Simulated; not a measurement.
# Run report: EuAg, geometry relaxation (part 1 of 3)

- system: EuAg (Pnma, 8 atoms in the cell)
- method: DFT r2SCAN, scalar-relativistic, plane waves, PAW, spin-polarised

The structure was built on a prototype by a generator; it need not be a known phase. Figures and captions count atoms from 1; the log counts them from 0 in places.

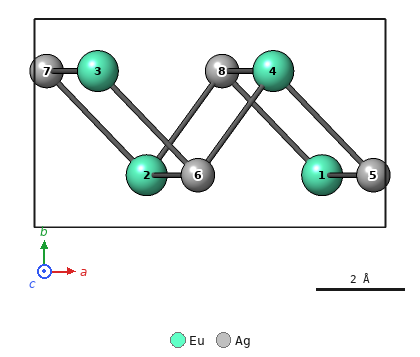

The structure as given in the input (ball-and-stick view of the cell of the calculation, along the c axis; atoms are numbered from 1 in the order of the input). An atom can appear more than once, as a periodic image. Near neighbours in the periodic cell (some may lie outside the picture): Eu has 7 Ag at 3.21 to 3.29 Å; Ag has 2 Ag at 2.88 Å and 7 Eu at 3.21 to 3.29 Å.

### The input
```yaml
crystal:
  lattice:
    - [7.9848738827, 0.0, 0.0]
    - [0.0, 4.7382367175, 0.0]
    - [0.0, 0.0, 6.0683044707]
  atoms:
    - { symbol: Eu, position: [0.8195648855, 0.25, 0.1337220592], spin: 7.59 }
    - { symbol: Eu, position: [0.3195648855, 0.25, 0.3662779408], spin: 7.59 }
    - { symbol: Eu, position: [0.1804351145, 0.75, 0.8662779408], spin: 7.59 }
    - { symbol: Eu, position: [0.6804351145, 0.75, 0.6337220592], spin: 7.59 }
    - { symbol: Ag, position: [-0.0345091423, 0.25, 0.6267645547] }
    - { symbol: Ag, position: [0.4654908577, 0.25, 0.8732354453] }
    - { symbol: Ag, position: [1.0345091423, 0.75, 0.3732354453] }
    - { symbol: Ag, position: [0.5345091423, 0.75, 0.1267645547] }
basis:
  ecutwfc: 500
kpoints:
  mp_grid: { grid: [4, 8, 6] }
hamiltonian:
  xc: r2scan
scf:
  occupations: { method: gaussian, width: 0.05 }
  lower_state_search: "off"
output:
  forces: true
  stress: true
  eigenvalues: true
  populations: true
  hubbard: { sites: [{ species: Eu, l: f }] }
  write_density: true
  write_potential: true
  elf: true
  volumetric_format: npy
magnetization:
  spin_polarized: true
relax:
  adjacent_minimum: "off"
  f_tol: 0.005
  max_steps: 80
  cell: { stress_tol: 0.05 }
```

Run on 8 threads of AMD EPYC (Zen 5), 32 GiB of memory available, shared host.

Command:
```bash
dft run input.yaml --threads 8 --pin off --max-ram 14336MiB --backend cpu --events-out ev --progress --plain --runs-dir out
```

### The program's output
```
Eu: projections on atomic orbitals take those of the free atom [Kr 4d10] 4f7 5s2 5p6 5d0 6s2, of charge +0.00 (hamiltonian.pseudopotentials.projection_atoms); the dataset's partial waves leave at most 1.0e-3 of an orbital's norm unspanned inside its sphere
Engine: dft, x86_64-unknown-linux-gnu
Pseudopotentials: kind: paw
Pseudopotential: Eu, paw, valence charge 17, recommended cutoff 500 eV (meta_gga), Eu.paw
Pseudopotential: Ag, paw, valence charge 19, recommended cutoff 500 eV (meta_gga), Ag.paw
Functional definition: r2SCAN
  parameter k0 = 0.174
  parameter k1 = 0.065
  parameter a1 = 4.9479
  exchange = r2scan_x(k0 = k0, k1 = k1, a1 = a1)
  correlation = r2scan_c
Crystal: 8 atoms, lattice volume = 229.590 Å³
Basis set: ecut = 500 eV, 5815 PW (Γ), exchange–correlation on 240×144×180 points (64 copies of the dense FFT grid, shifted against one another)
Bands: 105, of which v1, the nominal top of the filled ones, is band 72 counted from 1 (71 counted from 0)
Symmetry: 8 space group operations
Space group: Pnma (ITA 62), of the structure as read, at distance tolerance 6.1e-5 Å
Magnetic group: BNS 62.441 (UNI 539), of the structure as read, at distance tolerance 6.1e-5 Å
k-points: 60 of 192
Non-local potential: Eu, projectors of the file, l = 0: 3, l = 1: 2, l = 2: 2, l = 3: 3
Non-local potential: Ag, projectors of the file, l = 0: 3, l = 1: 2, l = 2: 2, l = 3: 1
PAW form: soft (Blöchl's): semilocal exchange-correlation on the pseudo side does not see the compensation charge
PAW frozen core: Eu, regenerated for the run's functional (the file was generated under x = pbe(κ = 0.804, μ = 0.2195149727645171), c = pbe(β = 0.06672455060314922))
PAW frozen core: Ag, regenerated for the run's functional (the file was generated under x = pbe(κ = 0.804, μ = 0.2195149727645171), c = pbe(β = 0.06672455060314922))
PAW one-centre angular grid: Eu, 2702 points (default); XC on 160 Gauss nodes
PAW one-centre angular grid: Ag, 590 points (default); XC on 160 Gauss nodes
Initial density: superposition of atomic densities (chi_scale 0.1, normalization cell)
Starting moments: Σ|m| = 30.36 μB on 4 of 8 sites
Initial wavefunctions: pseudopotential atomic-orbital guess
Functional: x = r2scan, c = r2scan; τ floored in thin density (d = 2e-4 eV/Å³)
SCF iter   1: F=-65524.185397 eV  HF=-65525.174871 eV  |F-HF|=9.89e-1  |Δ(HF+E_count)|=         —  Δρ=2.60e-1 (↑2.60e-1 ↓1.94e-1)  dr2=2.07e1  dr2_τ=1.45e0  dr2_m=1.07e2  M=31.353 μB ∫|m|=31.876 μB  β_m=1.00  ethr=3.10e-3  ⟨swp⟩=5.7  Hψ=38786  notcnv=0  defer=123
preconditioner: auto → Kerker (q_TF=auto, 2.524 Å⁻¹)  [metal: Δε(μ)=0.003 eV  Ē_g=9.514 eV  σ=0.050 eV  W_gap=0.04  n_scr=56 (ndim 8)  ℏωp=25.0 eV  f_vac=0.000  D(μ)=3.64/eV (n_scr^D=20)]
spin=Collinear: Kerker preconditioning applied to the charge; magnetization (m = ρ↑ − ρ↓) channel mixes plain (no charge-response kernel on spin).
SCF iter   2: F=-65534.237490 eV  HF=-65497.377386 eV  |F-HF|=3.69e1  |Δ(HF+E_count)|=    2.78e1  Δρ=5.41e-2 (↑5.41e-2 ↓2.43e-2)  dr2=4.21e0  dr2_τ=2.13e-1  dr2_m=2.78e0  M=30.335 μB ∫|m|=30.602 μB  β_m=1.00  ethr=3.10e-3  ⟨swp⟩=3.6  Hψ=30579  notcnv=0  defer=1397  κ⁻¹=1.0e0(r=1)
SCF iter   3: F=-65536.480987 eV  HF=-65509.403437 eV  |F-HF|=2.71e1  |Δ(HF+E_count)|=    1.20e1  Δρ=6.58e-3 (↑6.58e-3 ↓4.95e-3)  dr2=1.69e-1  dr2_τ=1.20e-2  dr2_m=1.29e-2  M=29.774 μB ∫|m|=29.932 μB  β_m=0.30  ethr=2.93e-3  ⟨swp⟩=4.4  Hψ=26529  notcnv=0  defer=1456  κ⁻¹=1.0e-2(r=2)
SCF iter   4: F=-65537.587535 eV  HF=-65523.781799 eV  |F-HF|=1.38e1  |Δ(HF+E_count)|=    1.44e1  Δρ=9.49e-3 (↑9.49e-3 ↓6.34e-3)  dr2=5.27e-1  dr2_τ=1.61e-2  dr2_m=2.89e-2  M=29.800 μB ∫|m|=29.944 μB  β_m=1.00  ethr=1.17e-4  ⟨swp⟩=4.5  Hψ=26955  notcnv=0  defer=1452  κ⁻¹=3.6e-3(r=3)
SCF iter   5: F=-65538.332224 eV  HF=-65532.279037 eV  |F-HF|=6.05e0  |Δ(HF+E_count)|=    8.50e0  Δρ=4.84e-3 (↑4.84e-3 ↓4.76e-3)  dr2=2.38e-1  dr2_τ=1.01e-2  dr2_m=5.92e-3  M=29.688 μB ∫|m|=29.799 μB  β_m=1.00  ethr=1.17e-4  ⟨swp⟩=5.5  Hψ=27694  notcnv=0  defer=1489  κ⁻¹=2.9e-4(r=4)
SCF iter   6: F=-65538.747612 eV  HF=-65535.454065 eV  |F-HF|=3.29e0  |Δ(HF+E_count)|=    3.18e0  Δρ=7.26e-3 (↑7.26e-3 ↓2.71e-3)  dr2=5.36e-2  dr2_τ=4.88e-3  dr2_m=4.41e-2  M=29.527 μB ∫|m|=29.615 μB  β_m=0.30  ethr=1.17e-4  ⟨swp⟩=5.3  Hψ=28481  notcnv=0  defer=1499  κ⁻¹=2.5e-5(r=5)
SCF iter   7: F=-65538.897862 eV  HF=-65537.127538 eV  |F-HF|=1.77e0  |Δ(HF+E_count)|=    1.67e0  Δρ=3.32e-3 (↑2.45e-3 ↓3.32e-3)  dr2=1.41e-2  dr2_τ=2.46e-3  dr2_m=1.58e-2  M=29.561 μB ∫|m|=29.651 μB  β_m=1.00  ethr=3.72e-5  ⟨swp⟩=3.0  Hψ=24039  notcnv=0  defer=1454  κ⁻¹=1.9e-5(r=6)
SCF iter   8: F=-65538.614102 eV  HF=-65538.309861 eV  |F-HF|=3.04e-1  |Δ(HF+E_count)|=    1.18e0  Δρ=1.26e-2 (↑1.26e-2 ↓1.24e-3)  dr2=3.20e-1  dr2_τ=1.66e-3  dr2_m=9.68e-2  M=29.374 μB ∫|m|=29.446 μB  β_m=0.30  ethr=9.78e-6  ⟨swp⟩=5.9  Hψ=32449  notcnv=0  defer=1509  κ⁻¹=4.0e-6(r=7)
SCF iter   9: F=-65539.014863 eV  HF=-65538.639395 eV  |F-HF|=3.75e-1  |Δ(HF+E_count)|=   3.30e-1  Δρ=1.41e-3 (↑1.41e-3 ↓9.87e-4)  dr2=2.92e-3  dr2_τ=1.16e-3  dr2_m=2.30e-3  M=29.527 μB ∫|m|=29.614 μB  β_m=1.00  ethr=9.78e-6  ⟨swp⟩=4.0  Hψ=26023  notcnv=0  defer=1507  κ⁻¹=9.4e-7(r=8)
SCF iter  10: F=-65538.790778 eV  HF=-65538.910255 eV  |F-HF|=1.19e-1  |Δ(HF+E_count)|=   2.71e-1  Δρ=9.89e-3 (↑9.89e-3 ↓1.23e-3)  dr2=2.41e-1  dr2_τ=4.32e-4  dr2_m=4.28e-2  M=29.627 μB ∫|m|=29.729 μB  β_m=1.00  ethr=2.03e-6  ⟨swp⟩=5.2  Hψ=31031  notcnv=0  defer=1514  κ⁻¹=9.1e-7(r=8)
SCF iter  11: F=-65538.995452 eV  HF=-65538.981871 eV  |F-HF|=1.36e-2  |Δ(HF+E_count)|=   7.16e-2  Δρ=4.01e-3 (↑4.01e-3 ↓1.25e-3)  dr2=5.34e-2  dr2_τ=6.30e-4  dr2_m=6.26e-3  M=29.543 μB ∫|m|=29.632 μB  β_m=1.00  ethr=2.03e-6  ⟨swp⟩=4.1  Hψ=26539  notcnv=0  defer=1493  κ⁻¹=2.5e-6(r=8)
SCF iter  12: F=-65539.019944 eV  HF=-65539.029496 eV  |F-HF|=9.55e-3  |Δ(HF+E_count)|=   4.76e-2  Δρ=3.14e-3 (↑3.14e-3 ↓8.30e-4)  dr2=2.93e-2  dr2_τ=1.81e-4  dr2_m=3.94e-3  M=29.530 μB ∫|m|=29.616 μB  β_m=1.20  ethr=2.03e-6  ⟨swp⟩=3.1  Hψ=22298  notcnv=0  defer=1440
Mixer restart at iter 12: flushing history
spin-set hold released at iteration 12 (site moments contracting): the magnetisation degrees of freedom join the quasi-Newton model from the next iteration; the mixer history was flushed
SCF iter  13: F=-65539.044130 eV  HF=-65539.022821 eV  |F-HF|=2.13e-2  |Δ(HF+E_count)|=   6.67e-3  Δρ=2.34e-3 (↑2.34e-3 ↓1.59e-3)  dr2=8.34e-4  dr2_τ=2.36e-4  dr2_m=8.11e-3  M=29.493 μB ∫|m|=29.576 μB  β_m=1.20  ethr=2.03e-6  ⟨swp⟩=3.9  Hψ=23218  notcnv=0  defer=1449  κ⁻¹=1.0e0(r=1)
SCF iter  14: F=-65539.047239 eV  HF=-65539.043080 eV  |F-HF|=4.16e-3  |Δ(HF+E_count)|=   2.03e-2  Δρ=2.78e-4 (↑1.76e-4 ↓2.78e-4)  dr2=3.05e-4  dr2_τ=3.66e-5  dr2_m=7.81e-5  M=29.512 μB ∫|m|=29.596 μB  β_m=1.20  ethr=5.79e-7  ⟨swp⟩=2.3  Hψ=20927  notcnv=0  defer=1433  κ⁻¹=2.4e-2(r=2)
SCF iter  15: F=-65539.047724 eV  HF=-65539.047120 eV  |F-HF|=6.05e-4  |Δ(HF+E_count)|=   4.04e-3  Δρ=1.25e-4 (↑1.25e-4 ↓8.27e-5)  dr2=1.59e-4  dr2_τ=2.04e-6  dr2_m=6.16e-6  M=29.517 μB ∫|m|=29.602 μB  β_m=1.20  ethr=2.12e-7  ⟨swp⟩=2.0  Hψ=18638  notcnv=0  defer=1425  κ⁻¹=9.8e-4(r=3)
SCF iter  16: F=-65539.047915 eV  HF=-65539.047794 eV  |F-HF|=1.21e-4  |Δ(HF+E_count)|=   6.74e-4  Δρ=6.93e-5 (↑6.93e-5 ↓6.51e-5)  dr2=3.72e-5  dr2_τ=5.81e-7  dr2_m=1.95e-7  M=29.516 μB ∫|m|=29.600 μB  β_m=1.20  ethr=1.10e-7  ⟨swp⟩=2.0  Hψ=18435  notcnv=0  defer=1424  κ⁻¹=1.0e-4(r=4)
SCF iter  17: F=-65539.047903 eV  HF=-65539.047901 eV  |F-HF|=2.45e-6  |Δ(HF+E_count)|=   1.07e-4  Δρ=2.15e-4 (↑2.15e-4 ↓2.41e-5)  dr2=9.74e-5  dr2_τ=3.74e-8  dr2_m=2.01e-5  M=29.513 μB ∫|m|=29.597 μB  β_m=1.20  ethr=2.58e-8  ⟨swp⟩=2.5  Hψ=20380  notcnv=0  defer=1424  κ⁻¹=9.6e-6(r=5)
SCF iter  18: F=-65539.047928 eV  HF=-65539.047944 eV  |F-HF|=1.52e-5  |Δ(HF+E_count)|=   4.31e-5  Δρ=1.32e-4 (↑1.32e-4 ↓1.43e-5)  dr2=3.91e-5  dr2_τ=2.14e-8  dr2_m=7.78e-6  M=29.514 μB ∫|m|=29.597 μB  β_m=1.20  ethr=2.58e-8  ⟨swp⟩=2.0  Hψ=12405  notcnv=0  defer=1424  κ⁻¹=7.6e-6(r=6)
SCF iter  19: F=-65539.047946 eV  HF=-65539.047942 eV  |F-HF|=3.55e-6  |Δ(HF+E_count)|=   1.30e-6  Δρ=2.07e-5 (↑2.07e-5 ↓7.50e-6)  dr2=1.25e-6  dr2_τ=7.81e-9  dr2_m=2.48e-7  M=29.515 μB ∫|m|=29.599 μB  β_m=1.20  ethr=2.58e-8  ⟨swp⟩=2.0  Hψ=14374  notcnv=0  defer=1424  κ⁻¹=5.4e-7(r=7)
SCF iter  20: F=-65539.047947 eV  HF=-65539.047945 eV  |F-HF|=2.30e-6  |Δ(HF+E_count)|=   2.15e-6  Δρ=1.25e-5 (↑1.25e-5 ↓5.30e-6)  dr2=5.10e-7  dr2_τ=4.58e-9  dr2_m=4.09e-8  M=29.516 μB ∫|m|=29.600 μB  β_m=1.20  ethr=8.70e-10  ⟨swp⟩=2.0  Hψ=15944  notcnv=0  defer=1424  κ⁻¹=3.5e-7(r=8)
SCF iter  21: F=-65539.047947 eV  HF=-65539.047944 eV  |F-HF|=2.83e-6  |Δ(HF+E_count)|=   4.77e-7  Δρ=9.11e-6 (↑9.11e-6 ↓1.87e-6)  dr2=1.26e-7  dr2_τ=2.08e-9  dr2_m=5.33e-8  M=29.516 μB ∫|m|=29.600 μB  β_m=1.20  ethr=3.54e-10  ⟨swp⟩=2.6  Hψ=18676  notcnv=0  defer=1424  κ⁻¹=8.6e-7(r=8)
SCF iter  22: F=-65539.047947 eV  HF=-65539.047944 eV  |F-HF|=3.32e-6  |Δ(HF+E_count)|=   4.62e-7  Δρ=3.69e-6 (↑3.69e-6 ↓2.19e-6)  dr2=1.56e-8  dr2_τ=2.55e-9  dr2_m=1.51e-8  M=29.516 μB ∫|m|=29.600 μB  β_m=1.20  ethr=6.94e-11  ⟨swp⟩=18.2  Hψ=90527  notcnv=0  κ⁻¹=3.6e-6(r=8)
SCF iter  23: F=-65539.047947 eV  HF=-65539.047946 eV  |F-HF|=1.52e-6  |Δ(HF+E_count)|=   1.94e-6  Δρ=1.60e-6 (↑1.59e-6 ↓1.60e-6)  dr2=4.90e-9  dr2_τ=1.27e-9  dr2_m=3.86e-9  M=29.516 μB ∫|m|=29.600 μB  β_m=1.20  ethr=1.08e-11  ⟨swp⟩=9.0  Hψ=67634  notcnv=0  κ⁻¹=1.2e-6(r=8)
SCF iter  24: F=-65539.047947 eV  HF=-65539.047947 eV  |F-HF|=4.38e-8  |Δ(HF+E_count)|=   1.59e-6  Δρ=7.54e-7 (↑7.54e-7 ↓5.41e-7)  dr2=1.90e-9  dr2_τ=6.50e-11  dr2_m=4.33e-10  M=29.516 μB ∫|m|=29.600 μB  ethr=3.40e-12  ⟨swp⟩=9.7  Hψ=72910  notcnv=0
SCF 1 converged in 24 iterations: F = -65539.047947 eV  dr2 = 1.90e-9
  greatest PAW one-centre occupation: 1.000 electrons in one spin orbital (limit 2), on the Ag atom at site 7 (counted from 0), in its partial waves of l = 0
relax step   1: F+E_penalty+E_count = -65539.04794718 eV  Δ(F+E_penalty+E_count) = +0.000e0 eV  max|allowed force component| = 3.036e-2 eV/Å  Δτ_max = 0.0000 Å  P = +0.229 GPa  Ω = 229.590 Å³  (24 SCF iters, dr2 threshold 1.00e-7 eV, accepted)
Crystal: 8 atoms, lattice volume = 230.800 Å³
Basis set: ecut = 500 eV, 5859 PW (Γ), exchange–correlation on 240×144×180 points (64 copies of the dense FFT grid, shifted against one another)
Initial density: handed on by an earlier stage of this run
Starting moments: Σ|m| = 30.36 μB on 4 of 8 sites; this step starts from the density that it was given
Initial wavefunctions: those handed on with the density
iter 1 solved again at ethr=5.89e-6 eV; its pass at ethr=3.10e-3 eV (dr2=8.48e-3 eV) is discarded
```

The r2SCAN cell relaxation behind this (8 atoms in its input) took 1.8 min on 8 threads of AMD EPYC 9R45 (Zen 5). The machine was shared, so the time is rough. The program was a development build.
